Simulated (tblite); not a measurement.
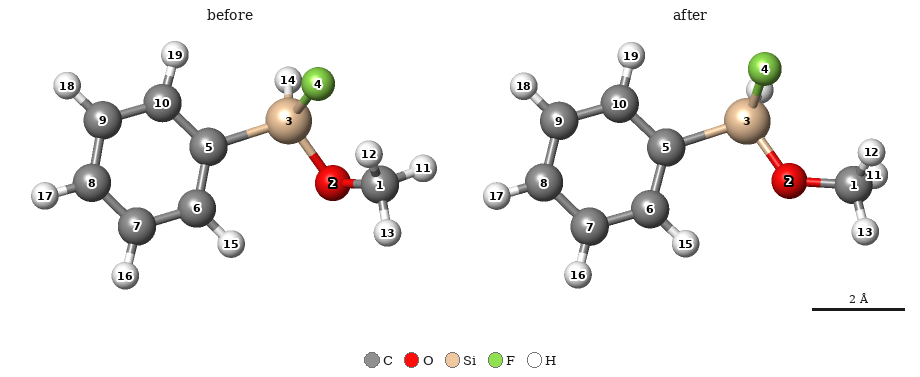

The structure of C₇H₉FOSi before (left) and after (right) a relaxation, at one scale.

A ball-and-stick model, seen at a tilt.

These are results of GFN2-xTB geometry optimisation, gas phase (tblite), not measurements. 

> Describe what moved and what it gained.

H12 moves most after the best rigid fit: 0.94 Å. By element the largest moves are H 0.94 Å, O 0.82 Å, F 0.44 Å, C 0.30 Å, Si 0.22 Å. Near-neighbour distances that change, for instance: Si3–F4 1.703 → 1.621 Å, O2–Si3 1.691 → 1.612 Å, C1–H13 1.125 → 1.090 Å, C7–H16 1.107 → 1.081 Å. Among the angles between lasting bonds that change: C1–O2–Si3 107.9° → 128.8°, F4–Si3–H14 110.7° → 102.0°, C5–Si3–H14 110.2° → 116.1°. Among other motions, torsion angles change about O2–Si3 by about 55°, C1–O2 by about 35°. The energy falls by 75.1 kJ/mol in 113 geometry steps.

Cost: the GFN2-xTB geometry optimisation behind this (19 atoms in its input) needed 1.7 s of wall time on one thread of Arm Neoverse N1, with a peak memory of 0.18 GiB. The host was shared, so the time is rough.
